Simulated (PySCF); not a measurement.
**SrO₂: structure of the singlet**

Where does singlet SrO₂ go from a linear start, is the end point a minimum, and what are its modes, charges and moments?

Program: PySCF 2.14.0. Level of theory: PBE0, basis Sr def2-TZVP with ECP28, O def2-TZVP, scalar-relativistic core potentials, no spin–orbit coupling, density fitting. These are calculated values, not measurements.

## 1. Starting geometry

3 atoms, charge 0, spin multiplicity 1.

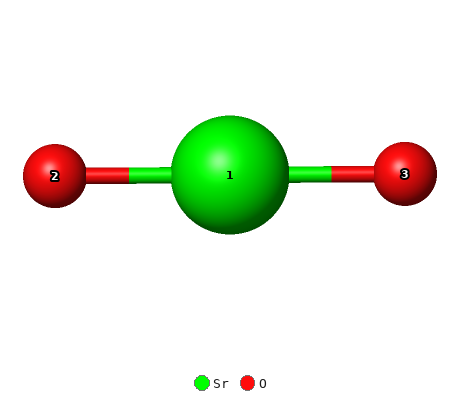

Start geometry, drawn with strontium green, oxygen red; atoms are numbered from 1 in the order of the file.

Coordinates in bohr (charge 0 multiplicity 1):
```
Sr    0.0000    0.0000    0.0000
O     0.0000    0.0000    4.0440
O     0.0000    0.0000   -4.0440
```

## 2. First SCF at the start

The steps below are one call of a driver around PySCF. For each, scf.py gives the equivalent set-up of the SCF; relaxations use the driver's own optimiser. After this first run the driver tries any further starts and a stability analysis.

Contents of scf.py:

```python
from pyscf import gto, scf, dft
mol = gto.M(atom='''
Sr     0.000000     0.000000     0.000000
O      0.000000     0.000000     2.140000
O      0.000000     0.000000    -2.140000''',
    basis={'Sr': 'def2-TZVP', 'O': 'def2-TZVP'},
    ecp={'Sr': 'def2-TZVP'},
    charge=0, spin=0)
mf = dft.RKS(mol, xc='PBE0')
mf.grids.atom_grid = (50, 194)
aux = {'Sr': 'def2-universal-JKFIT', 'O': 'def2-universal-JKFIT'}
mf = mf.density_fit(auxbasis=aux)
mf.conv_tol = 1e-08
mf.diis_space = 10
mf.max_cycle = 60
mf.init_guess = 'minao'
mf.verbose = 4
mf.kernel()
```

Started as:

```sh
$ OMP_NUM_THREADS=2 python axn.py task.json out
```

Standard output:

```text
init E= -179.047673729535
  HOMO = -0.537190427196167  LUMO = -0.522103865872763  gap/eV = 0.41053
cycle= 1 E= -180.767791496055  delta_E= -1.72  |g|= 0.758  |ddm|= 2.95
  HOMO = -0.133010111518582  LUMO = -0.0431527367646777  gap/eV = 2.44514
cycle= 2 E= -180.571561907087  delta_E= 0.196  |g|= 1.27  |ddm|= 1.28
  HOMO = -0.281762137292681  LUMO = -0.188103576518447  gap/eV = 2.54858
cycle= 3 E= -180.894883203362  delta_E= -0.323  |g|= 0.155  |ddm|= 0.737
  HOMO = -0.278039256190734  LUMO = -0.186067078230145  gap/eV = 2.50269
cycle= 4 E= -180.900737273551  delta_E= -0.00585  |g|= 0.0255  |ddm|= 0.149
  HOMO = -0.278421707618231  LUMO = -0.185494985095175  gap/eV = 2.52866
cycle= 5 E= -180.900868008223  delta_E= -0.000131  |g|= 0.00417  |ddm|= 0.0141
  HOMO = -0.278791771469458  LUMO = -0.185669820466302  gap/eV = 2.53398
cycle= 6 E= -180.900871786883  delta_E= -3.78e-06  |g|= 0.000429  |ddm|= 0.00358
  HOMO = -0.278899090062189  LUMO = -0.185784891377274  gap/eV = 2.53377
cycle= 7 E= -180.90087184802  delta_E= -6.11e-08  |g|= 4.99e-05  |ddm|= 0.00059
  HOMO = -0.278889629737022  LUMO = -0.185772189910228  gap/eV = 2.53385
cycle= 8 E= -180.900871849303  delta_E= -1.28e-09  |g|= 4.75e-06  |ddm|= 9.84e-05
  HOMO = -0.278888284617446  LUMO = -0.185770820160805  gap/eV = 2.53386
Extra cycle  E= -180.90087184931  delta_E= -6.25e-12  |g|= 7.08e-06  |ddm|= 1.15e-05
converged SCF energy = -180.90087184931
```

This step, with its further starts and checks, took 4.9 s on 2 threads of Arm Neoverse V1, shared host.

Energies from each starting density:

| start | energy (Eh) |
| --- | --- |
| the minimal-basis guess | -180.900872 |
| a thermally smeared density | -180.900872 |
| a smeared PBE density | -180.900872 |

The test of internal stability and the other starts found no lower closed-shell solution.

## 3. Relaxation: linear start, singlet

The program finds D∞h symmetry in the start, which this walk keeps. Threshold on the gradient: 0.0003 Eh/bohr, with a further test on the energy change.

scf.py: that of step 2 with these lines changed.

```diff
@@ -16 +15,0 @@
-mf.init_guess = 'minao'
```

Energy and gradient, step by step:

| step | energy (Eh) | change (kJ/mol) | largest symmetric gradient (Eh/bohr) |
| --- | --- | --- | --- |
| 0 | -180.900872 | 0.00 | 0.04222 |
| 1 | -180.912225 | -29.81 | 0.03279 |
| 2 | -180.922704 | -57.32 | 0.01121 |
| 3 | -180.923309 | -58.91 | 0.00356 |
| 4 | -180.923410 | -59.17 | 0.00029 |
| 5 | -180.923412 | -59.18 | 0.00001 |

The walk took 7.1 s.

Geometry (Å) and forces (eV/Å) at some steps:

```
step 0
Sr   0.000   0.000   0.000   0.000   0.000   0.000
O    0.000   0.000   2.140   0.000   0.000  -2.171
O    0.000   0.000  -2.140   0.000   0.000   2.171
step 1
Sr   0.000   0.000   0.000   0.000   0.000   0.000
O    0.000   0.000   2.061   0.000   0.000  -1.686
O    0.000   0.000  -2.061   0.000   0.000   1.686
step 3
Sr   0.000   0.000   0.000   0.000   0.000   0.000
O    0.000   0.000   1.912   0.000   0.000  -0.183
O    0.000   0.000  -1.912   0.000   0.000   0.183
step 5
Sr   0.000   0.000   0.000   0.000   0.000   0.000
O    0.000   0.000   1.899   0.000   0.000   0.000
O    0.000   0.000  -1.899   0.000   0.000   0.000
```

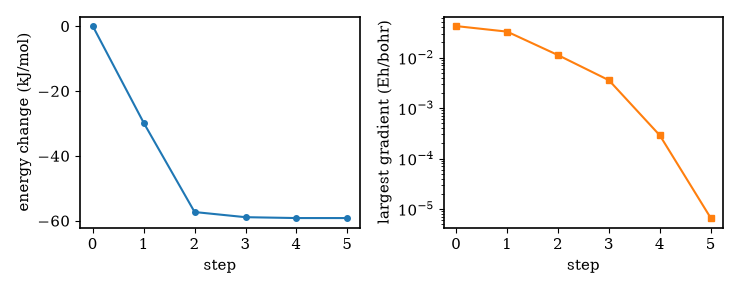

How energy and gradient fall.

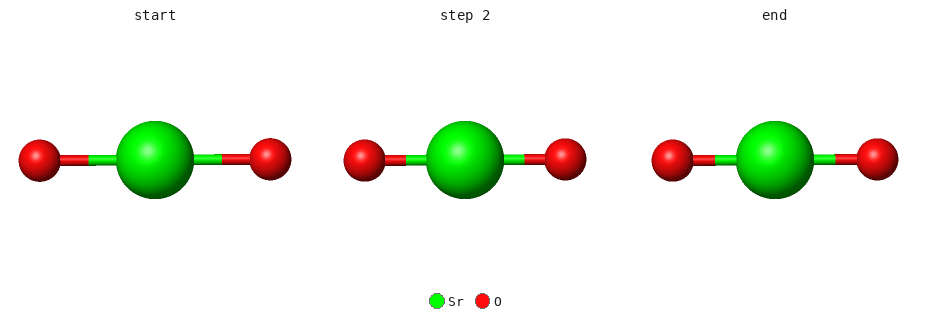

Start and end of the relaxation, with a step between.

End point (D∞h, 5 steps, 59.2 kJ/mol gained): Sr–O 1.899 Å (×2); O–Sr–O 180.0°.

## 4. Hessian and properties

The point is checked on the finer grid, and tightened if its gradient asks for it. The Hessian and the dipole derivatives come from central differences of analytic gradients, with steps of 0.02 bohr.

scf.py: that of step 3 with these lines changed.

```diff
@@ -3,3 +3,3 @@
-Sr     0.000000     0.000000     0.000000
-O      0.000000     0.000000     2.140000
-O      0.000000     0.000000    -2.140000''',
+Sr     0.000000     0.000000    -0.000000
+O     -0.000000    -0.000000     1.900411
+O      0.000000     0.000000    -1.900411''',
@@ -10 +10 @@
-mf.grids.atom_grid = (50, 194)
+mf.grids.atom_grid = (75, 302)
@@ -13 +13 @@
-mf.conv_tol = 1e-08
+mf.conv_tol = 1e-10
```

The driver hands on the density of the step before, so the log starts near convergence.

SCF at the final geometry:

```text
init E= -180.923390996639
  HOMO = -0.287440675939216  LUMO = -0.140967422570565  gap/eV = 3.98574
cycle= 1 E= -180.923390986939  delta_E= 9.7e-09  |g|= 0.000218  |ddm|= 0.00013
  HOMO = -0.287441610615954  LUMO = -0.140968317574625  gap/eV = 3.98574
cycle= 2 E= -180.9233906216  delta_E= 3.65e-07  |g|= 0.00134  |ddm|= 0.0008
  HOMO = -0.287441456368609  LUMO = -0.140968077334485  gap/eV = 3.98574
cycle= 3 E= -180.9233909969  delta_E= -3.75e-07  |g|= 4.82e-06  |ddm|= 0.000688
  HOMO = -0.287440996033555  LUMO = -0.140967661449501  gap/eV = 3.98574
cycle= 4 E= -180.923390996904  delta_E= -4.32e-12  |g|= 2.05e-07  |ddm|= 2.44e-06
  HOMO = -0.287441042647851  LUMO = -0.140967721385664  gap/eV = 3.98574
Extra cycle  E= -180.923390996905  delta_E= -6.25e-13  |g|= 1.49e-07  |ddm|= 2.95e-07
converged SCF energy = -180.923390996905
```

The whole step took 14 s.

Geometry: D∞h; Sr–O 1.900 Å (×2); O–Sr–O 180.0°.

Harmonic modes (main isotopes):

```
symmetry  ω (cm⁻¹)  IR (km/mol)  μ (u)     type
      πu       193          134  20.46     bend
     σg+       495          0.0  15.99  stretch
     σu+       698         91.3  20.46  stretch
```

No imaginary mode, so this is a minimum.

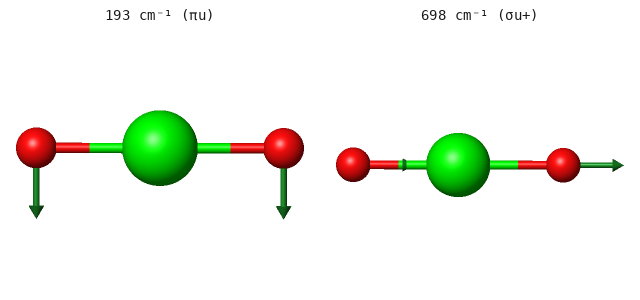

How the atoms move in 2 of the modes.

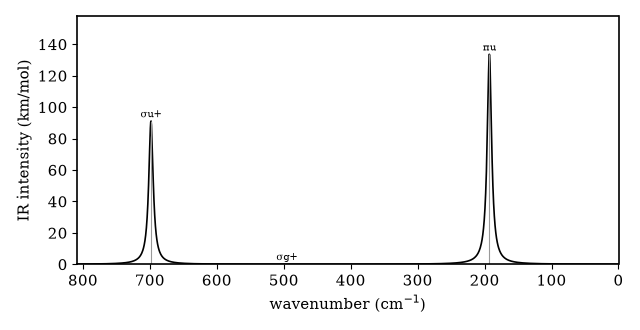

The harmonic infrared spectrum (widths in cm⁻¹). Lines are broadened to a width of 8 cm⁻¹ (Lorentzian).

Properties at this point:

```yaml
Dipole_moment: 0.00 D
Highest_occupied_level: -7.82 eV
Lowest_empty_level: -3.84 eV
Rotational_constants: 0.1459 cm⁻¹
Zero-point_energy: 9.4 kJ/mol
Principal_polarisabilities: 21.0, 21.0, 85.0 bohr³
Atomisation_energy_without_zero-point_energy: 547 kJ/mol
Principal_traceless_quadrupole_moments_about_the_centre_of_mass: -21.86, 10.93, 10.93 D Å
Entropy_at_298.15_K_and_1_bar: 254.0 J/(mol K)
Heat_capacity_Cp_at_298.15_K: 53.3 J/(mol K)
Enthalpy_at_298.15_K_above_0_K: 12.57 kJ/mol
Rotational_symmetry_number: 2
```

Charges (e) and bond orders:

```tsv
atom	Mulliken	Löwdin	polar tensor	Mayer order to Sr1
Sr1	1.27	0.95	1.34	–
O2,3	-0.64	-0.47	-0.67	0.93
```

Mulliken populations on Sr1 (outside its core potential): s 2.02, p 5.88, d 0.84.

## 5. A spin-polarised start

A stability analysis found the closed shell of the lowest minimum unstable towards spin polarisation, so the unrestricted solution is followed.

The program finds D∞h symmetry in the start, which may break.

scf.py: that of step 4 with these lines changed.

```diff
@@ -3,3 +3,3 @@
-Sr     0.000000     0.000000    -0.000000
-O     -0.000000    -0.000000     1.900411
-O      0.000000     0.000000    -1.900411''',
+Sr    -0.000000     0.000000     0.000000
+O     -0.000000     0.000000     1.900411
+O      0.000000    -0.000000    -1.900411''',
@@ -9,2 +9,2 @@
-mf = dft.RKS(mol, xc='PBE0')
-mf.grids.atom_grid = (75, 302)
+mf = dft.UKS(mol, xc='PBE0')
+mf.grids.atom_grid = (50, 194)
@@ -13 +13 @@
-mf.conv_tol = 1e-10
+mf.conv_tol = 1e-08
```

Energy and gradient, step by step:

| step | energy (Eh) | change (kJ/mol) | largest gradient (Eh/bohr) |
| --- | --- | --- | --- |
| 0 | -180.944633 | 0.00 | 0.04993 |
| 1 | -180.954770 | -26.61 | 0.03175 |
| 2 | -180.961837 | -45.17 | 0.00423 |
| 3 | -180.961982 | -45.55 | 0.00050 |
| 4 | -180.961984 | -45.55 | 0.00001 |

The walk took 7.5 s.

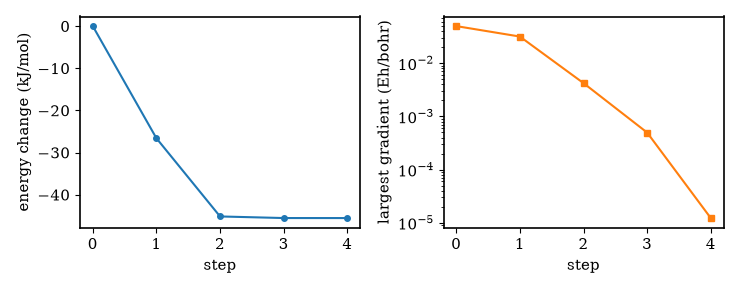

Energy and largest gradient along the walk.

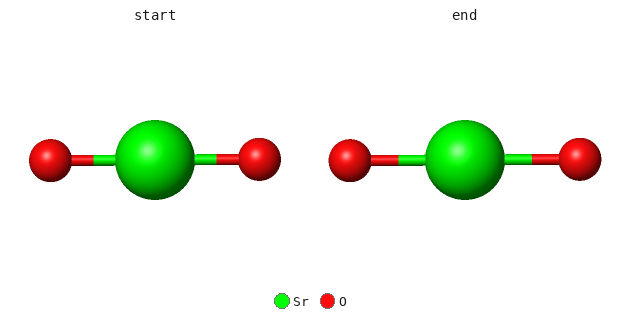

Start and end of the relaxation.

After 4 steps and 45.6 kJ/mol it ends at D∞h: Sr–O 2.091 Å (×2); O–Sr–O 180.0°.

## 6. Vibrations and properties at this point

The same treatment as at the point before.

scf.py: that of step 5 with these lines changed.

```diff
@@ -3,3 +3,3 @@
-Sr    -0.000000     0.000000     0.000000
-O     -0.000000     0.000000     1.900411
-O      0.000000    -0.000000    -1.900411''',
+Sr    -0.000000    -0.000000    -0.000000
+O     -0.000000    -0.000000     2.090802
+O      0.000000     0.000000    -2.090802''',
@@ -10 +10 @@
-mf.grids.atom_grid = (50, 194)
+mf.grids.atom_grid = (75, 302)
@@ -13 +13 @@
-mf.conv_tol = 1e-08
+mf.conv_tol = 1e-10
```

Log of the central SCF (cycles and frontier levels):

```text
init E= -180.962177974416
[... the frontier-level lines of each cycle are left out ...]
cycle= 1 E= -180.962177974425  delta_E= -9.04e-12  |g|= 2.74e-06  |ddm|= 4.51e-06
Extra cycle  E= -180.96217797443  delta_E= -5.06e-12  |g|= 4.15e-06  |ddm|= 4.94e-06
converged SCF energy = -180.96217797443  <S^2> = 0.91699927  2S+1 = 2.1605548
```

The whole step took 27 s on 2 threads of Arm Neoverse V1, shared host.

Geometry: D∞h; Sr–O 2.091 Å (×2); O–Sr–O 180.0°.

Modes, for the most abundant isotopes:

```
ω (cm⁻¹)  IR (km/mol)  μ (u)     type
      28         70.5  20.46     bend
      28         70.5  20.46     bend
     443          0.0  15.99  stretch
     524          231  20.46  stretch
```

No imaginary mode, so this is a minimum.

The SCF density has lower symmetry than the nuclear frame, so the modes carry no labels; pairs that should be degenerate can split.

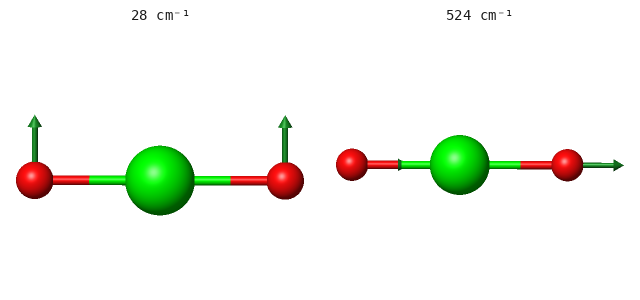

How the atoms move in 2 of the modes.

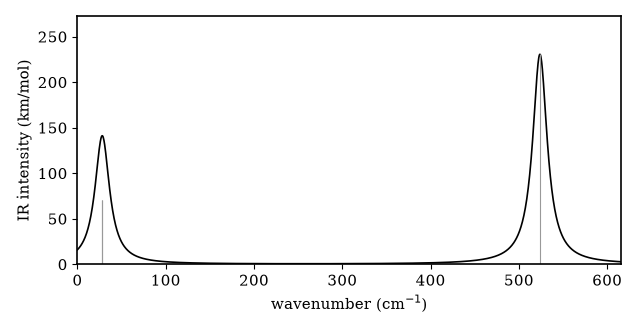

The harmonic infrared spectrum (widths in cm⁻¹). Lines are broadened to a width of 20 cm⁻¹ (Lorentzian).

Constants and moments:

```yaml
Dipole_moment: 0.00 D
Highest_occupied_level: -7.29 eV
Lowest_empty_level: -2.60 eV
Rotational_constants: 0.1205 cm⁻¹
Zero-point_energy: 6.1 kJ/mol
Principal_polarisabilities: 25.9, 25.9, 49.3 bohr³
Atomisation_energy_without_zero-point_energy: 649 kJ/mol
Principal_traceless_quadrupole_moments_about_the_centre_of_mass: -25.28, 12.64, 12.64 D Å
Entropy_at_298.15_K_and_1_bar: 288.9 J/(mol K)
Heat_capacity_Cp_at_298.15_K: 56.5 J/(mol K)
Enthalpy_at_298.15_K_above_0_K: 14.56 kJ/mol
Rotational_symmetry_number: 2
Spin_squared_⟨S²⟩: 0.917
```

Charges (e) and bond orders:

```tsv
atom	Mulliken	Löwdin	polar tensor	spin (Mulliken)	Mayer order to Sr1
Sr1	1.32	0.94	1.65	0.00	–
O2	-0.66	-0.47	-0.83	-0.93	0.65
O3	-0.66	-0.47	-0.83	0.93	0.65
```

Outer orbital energies (eV). α occupied: -24.26, -23.75, -20.88, -9.83, -8.13, -8.13, -7.29, -7.29; empty: -2.60, -1.60, 0.20, 0.20. β occupied: -24.26, -23.75, -20.88, -9.83, -8.13, -8.13, -7.29, -7.29; empty: -2.60, -1.60, 0.20, 0.20.

Mulliken populations on Sr1 (outside its core potential): s 2.02, p 6.07, d 0.60.

## 7. The points found, side by side

| spin | group | bonds | imaginary modes (cm⁻¹) | ΔE (kJ/mol) | with zero-point energy |
| --- | --- | --- | --- | --- | --- |
| broken-symmetry (Ms = 0) | D∞h (density of lower symmetry) | Sr–O 2.091 Å (×2) | none | 0.0 | 0.0 |
| singlet | D∞h | Sr–O 1.900 Å (×2) | none | 101.8 | 105.2 |

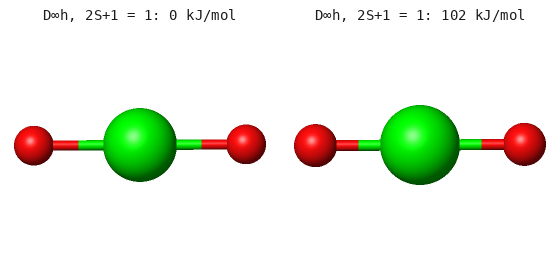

The points, lowest first (strontium green, oxygen red).

## 8. Summary of results

```
                                          quantity                             value
                                           minimum     broken-symmetry (Ms = 0), D∞h
                                          geometry  Sr–O 2.091 Å (×2); O–Sr–O 180.0°
                                wavenumbers (cm⁻¹)                  28, 28, 443, 524
                                     dipole moment                            0.00 D
highest occupied, lowest empty level (either spin)                   -7.29, -2.60 eV
                        polar-tensor charge of Sr1                           +1.65 e
                                 zero-point energy                        6.1 kJ/mol
                               entropy at 298.15 K                   288.9 J/(mol K)
         atomisation energy (no zero-point energy)                        649 kJ/mol
                                              ⟨S²⟩                             0.917
```

In words: The linear start keeps its D∞h symmetry and ends in a minimum. The determinant is spin-contaminated (⟨S²⟩ = 0.92 against 0.00), so it is no pure spin state. In the infrared the band at 524 cm⁻¹ (stretch) leads. Sr1 has a polar-tensor charge of +1.7 e (a dipole derivative, not a static charge), yet symmetry cancels the bond dipoles. Other starts or spin states, not run here, may lie lower. The determinant is spin-contaminated (⟨S²⟩ = 0.92, pure value 0.00). The SCF density has lower symmetry than the nuclear frame.

The search up to here took 63 s.
